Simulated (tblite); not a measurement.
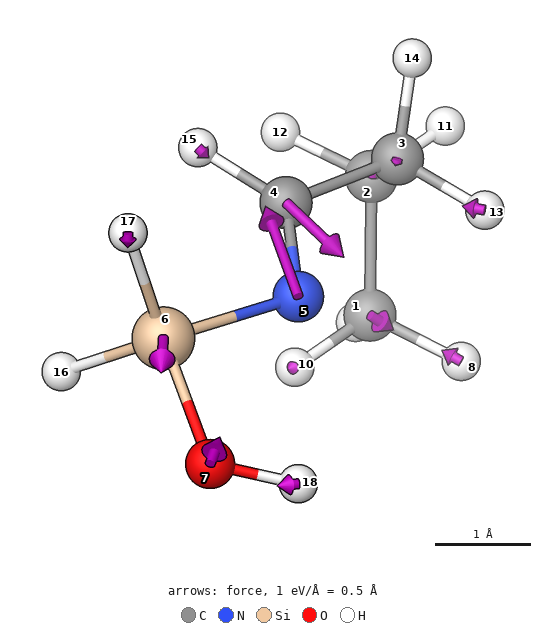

Starting geometry of C4H11NOSi with the computed forces as purple arrows. A ball-and-stick model, seen from a free direction.

Method: GFN2-xTB geometry optimisation, gas phase (tblite). 

**Is this structure relaxed? If not, where do the atoms go?**

It isn't relaxed: the largest force vector, on the N atom, is 2.52 eV/Å. The final displacements have little in common with the starting forces (cosine between the two patterns 0.15). The energy falls by 0.249 eV in 143 geometry steps. The largest move after the best rigid fit is that of an H atom, 0.76 Å. By element the largest moves are H 0.76 Å, O 0.39 Å, N 0.37 Å, C 0.24 Å, Si 0.22 Å. Among the contacts that change: C–N 1.287 → 1.249 Å, O–Si 1.655 → 1.625 Å, H–Si 1.479 → 1.463 Å, C–H 1.105 → 1.091 Å. Bond angles that change, for instance: C–N–Si 115.8° → 134.6°, N–Si–H 109.8° → 119.0°, O–Si–H 110.9° → 101.8°. Groups turn about O–Si by about 40°, N–Si by about 40°. The run took 1.5 s on 1 thread of Arm Neoverse N1, on a shared host.
